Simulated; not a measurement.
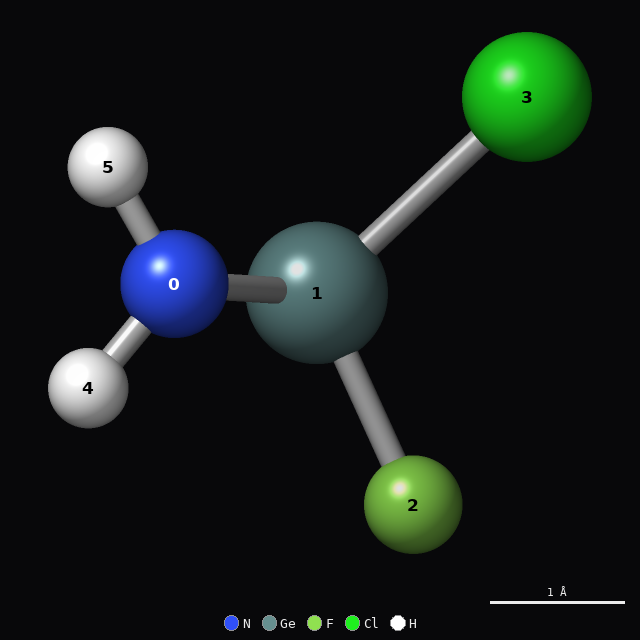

Starting geometry of the run. Atoms are numbered from 0, in the order of the input.

Input:

```yaml
crystal:
  periodic: [false, false, false]
  atoms:
    - {symbol: N, position_ang: [0.006099, 0.949491, -0.165969]}
    - {symbol: Ge, position_ang: [-0.245387, -0.765987, 0.428783]}
    - {symbol: F, position_ang: [1.318166, -1.196693, 1.060813]}
    - {symbol: Cl, position_ang: [-0.623940, -2.000026, -1.304409]}
    - {symbol: H, position_ang: [0.392412, 1.574504, 0.531441]}
    - {symbol: H, position_ang: [-0.805251, 1.374809, -0.596760]}
basis:
  gaussian: {orbitals: "6-31G*"}
magnetization: {spin_polarized: true, initial_magnetization: 1}
hamiltonian: {xc: {name: BLYP}, dispersion: d3bj}
md: {timestep: 1 fs, n_steps: 50, ensemble: nve, temperature: 1000, initial_velocities: maxwell_boltzmann, seed: 328}
```

Command:

```sh
dft run in.yaml --threads 2 --pin off --events-out ev --progress --plain --max-ram 22528MiB --backend cpu
```

What the program printed (its end):

```
mean field -73274.12100517 eV, -2692.7742799570 hartree, gradient 1.7e-5 eV, S^2 0.754007; 4 other end points of the search recorded, 0 dependent functions left out
the calculation of the forces begins
reference -73274.12129847 eV, -2692.7742907355 hartree; 34, 33 occupied and 54, 55 virtual orbitals, 982 factors
md step    50: t =    50.00 fs  T =   286.2 K  F+E_penalty+E_count = -73274.39224366 eV  E_kin = 0.147997 eV  conserved = -73274.24424674 eV  (80 SCF iters, 3 dispersion substeps)
Total energy: -73274.39253696 eV, -2692.7842585663 hartree
Atom 0 at    -0.107754     0.982796    -0.488708 Å, force     0.263295    -1.549485    -0.104616 eV/Å
Atom 1 at    -0.282910    -0.756915     0.580018 Å, force    -0.310025     0.257883    -1.745627 eV/Å
Atom 2 at     1.348674    -1.297224     0.976312 Å, force     0.400232     0.081017     0.222845 eV/Å
Atom 3 at    -0.546152    -1.976463    -1.422149 Å, force    -0.149285     0.157286     0.810597 eV/Å
Atom 4 at     0.883116     1.074680    -0.753833 Å, force     0.266982    -0.068728    -0.010052 eV/Å
Atom 5 at    -0.320880     1.824230     0.009629 Å, force    -0.471199     1.122027     0.826854 eV/Å
Dipole moment:    -0.026006     0.723057     0.410510 e Å
```

Self-consistency was reached.

The run behind this (6 atoms in its input) took 1.8 min (wall time) on 2 threads of AMD EPYC 7R13. The host was shared, and the program was a development build.
